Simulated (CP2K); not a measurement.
**GeSiH3ClO (SMILES [SiH3][O][Ge][Cl]) at PM3**

Aim: the vertical singlet–triplet gap of GeSiH3ClO at PM3, from 2 runs. 

Program for the calculation: CP2K 2026.2.

5 further runs of the same task are left out: 3 that didn't finish, 2 set aside as unsound or not needed.

**1. The molecule**

The species is GeSiH3ClO (7 atoms), meant as a singlet with charge 0. As SMILES, `[SiH3][O][Ge][Cl]`. The coordinates come from a PBE0-D4/def2-TZVP relaxation. This is one conformer, not always the lowest.

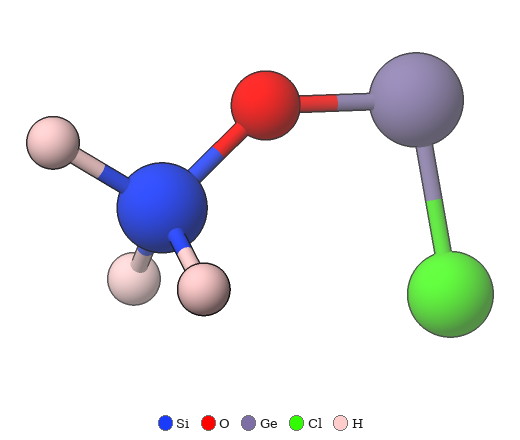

Viewed from a chosen angle; silicon blue, oxygen red, germanium purple, chlorine green, hydrogen pink.

**2. A single-point energy at PM3**

File molecule.xyz:

```xyz
7

Si     0.184400     0.664200    -0.614200
O      0.434500    -0.959500    -0.413800
Ge     0.076600    -2.215900     0.776900
Cl    -0.991800    -0.995100     2.277600
H      0.795900     1.045400    -1.911300
H     -1.268900     0.965100    -0.643300
H      0.830700     1.427800     0.482400
```

File qs.inp:

```
&GLOBAL
  PROJECT_NAME qs
  RUN_TYPE ENERGY
  PRINT_LEVEL MEDIUM
&END

&FORCE_EVAL
  METHOD QS
  &DFT
    ! Quickstep
    &QS
      METHOD PM3
      EPS_DEFAULT 1.0E-10
      &SE
        &COULOMB
          CUTOFF [angstrom] 50
          RC_RANGE [angstrom] 0
        &END
        &EXCHANGE
          CUTOFF [angstrom] 50
          RC_RANGE [angstrom] 0
        &END
      &END
    &END
    &POISSON
      PERIODIC NONE
      POISSON_SOLVER ANALYTIC
    &END
    &SCF
      SCF_GUESS ATOMIC
      EPS_SCF 1.0E-07
      MAX_SCF 150
      &DIAGONALIZATION
        ALGORITHM STANDARD
      &END
      &MIXING
        METHOD DIRECT_P_MIXING
        ALPHA 0.4
      &END
    &END
    ! extra output
    &PRINT
      &MOMENTS
        PERIODIC F
        REFERENCE COM
        MAX_MOMENT 1
      &END
      &MO ON
        ENERGIES T
        OCCUPATION_NUMBERS T
        NDIGITS 6
        &EACH
          QS_SCF 0
        &END
        ADD_LAST NUMERIC
      &END
      &HIRSHFELD OFF
      &END
    &END
  &END
  ! structure
  &SUBSYS
    &CELL
      ABC 12.1 13.6 14.2
      PERIODIC NONE
    &END
    &TOPOLOGY
      COORD_FILE_NAME molecule.xyz
      COORD_FILE_FORMAT XYZ
      &CENTER_COORDINATES
      &END
    &END
  &END
&END
```

Command:

```bash
$ OMP_NUM_THREADS=1 cp2k.psmp -i qs.inp > qs.out 2>&1
```

The program printed:

```text
CP2K| version string:                                       CP2K version 2026.2
[...]
 GLOBAL| Method name                                                        CP2K
[...]
 GLOBAL| Run type                                                         ENERGY
[...]
                             - Atoms:                                          7
[...]
                             - Spherical basis functions:                     19
[...]
 Number of electrons:                                                         24
[...]
     1 P_Mix/Diag. 0.40E+00    0.0     0.81160910       -26.3881823230 -2.64E+01
[...]
    23 DIIS/Diag.  0.54E-07    0.0     0.00000006       -30.1128521686 -1.39E-13
  *** SCF run converged in    23 steps ***
  Core-core repulsion energy [eV]:                           1076.74532055420013
  Core Hamiltonian energy [eV]:                             -1283.41560155782508
  Two-electron integral energy [eV]:                        -1225.48419674272736
  Electronic energy [eV]:                                   -1896.15769992918877
  Total energy [eV]:                                         -819.41237937498863
  Atomic reference energy [eV]:                               814.76017091031827
  Heat of formation [kcal/mol]:                              -107.28248432346919
[...]
 SE_DIPOLE| Moment [Debye]         -1.71584059       1.83585360       2.46020265
 SE_DIPOLE| Derivative [a.u.]       0.00000000       0.00000000       0.00000000
 ENERGY| Total FORCE_EVAL ( QS ) energy [hartree]            -30.112852168580904
[...]
```

Wall time 0.28 s (1 thread of Arm Neoverse V1, shared host).

**3. The triplet, same level**

molecule.xyz is that of step 2.

File gas.inp:

```
&GLOBAL
   PROJECT_NAME gas
   RUN_TYPE ENERGY
   PRINT_LEVEL MEDIUM
&END
&FORCE_EVAL
   METHOD Quickstep
   &DFT
      MULTIPLICITY 3
      UKS T
      # Quickstep
      &QS
         METHOD PM3
         EPS_DEFAULT 1.0E-10
         &SE
            &COULOMB
               CUTOFF [angstrom] 50
               RC_RANGE [angstrom] 0
            &END
            &EXCHANGE
               CUTOFF [angstrom] 50
               RC_RANGE [angstrom] 0
            &END
         &END
      &END
      &POISSON
         PERIODIC NONE
         POISSON_SOLVER ANALYTIC
      &END
      # self-consistent field
      &SCF
         SCF_GUESS ATOMIC
         EPS_SCF 1.0E-07
         MAX_SCF 150
         &DIAGONALIZATION
            ALGORITHM STANDARD
         &END
         &MIXING
            METHOD DIRECT_P_MIXING
            ALPHA 0.4
         &END
      &END
      &PRINT
         &MOMENTS
            PERIODIC F
            REFERENCE COM
            MAX_MOMENT 1
         &END
         &MO ON
            ENERGIES T
            OCCUPATION_NUMBERS T
            NDIGITS 6
            &EACH
               QS_SCF 0
            &END
            ADD_LAST NUMERIC
         &END
         &HIRSHFELD OFF
         &END
      &END
   &END
   # atoms, cell and kinds
   &SUBSYS
      &CELL
         ABC 12.1 13.6 14.2
         PERIODIC NONE
      &END
      &TOPOLOGY
         COORD_FILE_NAME molecule.xyz
         COORD_FILE_FORMAT XYZ
         &CENTER_COORDINATES
         &END
      &END
   &END
&END
```

Command:

```bash
$ OMP_NUM_THREADS=1 cp2k.psmp -i gas.inp -o gas.out
```

The program printed:

```text
CP2K| version string:                                       CP2K version 2026.2
[...]
 GLOBAL| Method name                                                        CP2K
[...]
 GLOBAL| Run type                                                         ENERGY
[...]
                             - Atoms:                                          7
[...]
                             - Spherical basis functions:                     19
[...]
 Number of electrons:                                                         13
[...]
     1 P_Mix/Diag. 0.40E+00    0.0     0.40410582       -26.3881823230 -2.64E+01
[...]
    24 DIIS/Diag.  0.66E-07    0.0     0.00000008       -30.0620464288 -1.78E-13
  *** SCF run converged in    24 steps ***
  Core-core repulsion energy [eV]:                           1076.74532055420013
  Core Hamiltonian energy [eV]:                             -1272.62729262731477
  Two-electron integral energy [eV]:                        -1244.29582563093641
  Electronic energy [eV]:                                   -1894.77520544278309
  Total energy [eV]:                                         -818.02988488858273
  Atomic reference energy [eV]:                               814.76017091031827
  Heat of formation [kcal/mol]:                               -75.40140156643704
[...]
 SE_DIPOLE| Moment [Debye]         -0.88905108       1.08282464       1.21964619
 SE_DIPOLE| Derivative [a.u.]       0.00000000       0.00000000       0.00000000
 ENERGY| Total FORCE_EVAL ( QS ) energy [hartree]            -30.062046428832655
[...]
```

Wall time 0.3 s (1 thread of Arm Neoverse V1, shared host).

**4. What came out**

At PM3:

| quantity | value |
| --- | --- |
| singlet: total energy | -30.11285 Eh |
| singlet: dipole moment | 3.52 D |
| singlet: HOMO energy | -9.81 eV |
| singlet: heat of formation | -107.3 kcal/mol |
| triplet: total energy | -30.06205 Eh |
| triplet: dipole moment | 1.86 D |
| triplet: HOMO energy (highest over α and β) | -8.76 eV |
| triplet: heat of formation | -75.4 kcal/mol |
| vertical energy of the triplet above the singlet | 1.382 eV |

What this shows: At this shape the triplet lies 1.38 eV (32 kcal/mol) above the singlet.
